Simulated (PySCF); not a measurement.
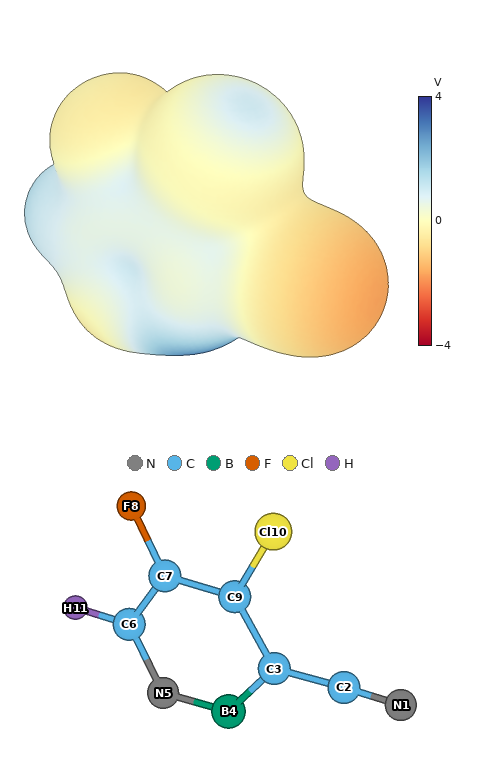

Figure 1: C5HBClFN2 (SMILES N#Cc1bncc(F)c1Cl). The electrostatic potential painted on the density surface at 0.002 e/bohr³, seen at a tilt; red is negative and blue positive. The bare structure is drawn below in the same view.

Geometry: GFN2-xTB.

Theory: PBE0/pcSseg-1, SCF density, gas phase, non-relativistic in PySCF.

Input file:

```
{"job": {"xc": "PBE0", "basis": "pcSseg-1", "kind": "nmr", "pop": true}, "charge": 0, "multiplicity": 1}
N      3.658589     0.027430     0.023076
C      2.520872    -0.112602    -0.003952
C      1.133697    -0.332003    -0.042318
B      0.336701    -1.554907    -0.210804
N     -0.965121    -1.744722    -0.242134
C     -1.761638    -0.695059    -0.104418
C     -1.173310     0.549452     0.064318
F     -1.964776     1.627264     0.205412
C      0.221530     0.733019     0.095778
Cl     0.834416     2.325814     0.313417
H     -2.835534    -0.821014    -0.124339
```

Run with:

```sh
OMP_NUM_THREADS=1 python ens_run.py task.json out
```

### Which sites attract a positive test charge, and which a negative one?

A positive charge is drawn to the negative regions and a negative charge to the positive ones. The most negative region (about −1.7 V) lies over N1, the most positive (about +3.5 V) over B4. Cl10 shows a σ-hole: about +1.0 V at the tip opposite its bond, against about −0.2 V on its flanks. N1 is a likely acceptor of a hydrogen bond.

### What dipole moment does the calculation give?

Its dipole moment is 3.37 D.

The PBE0/pcSseg-1 NMR shielding run behind this (11 atoms in its input) took 30 s (wall time) on one thread of Arm Neoverse V1, with a peak memory of 0.82 GiB. The host was shared with other jobs, which can slow a run.
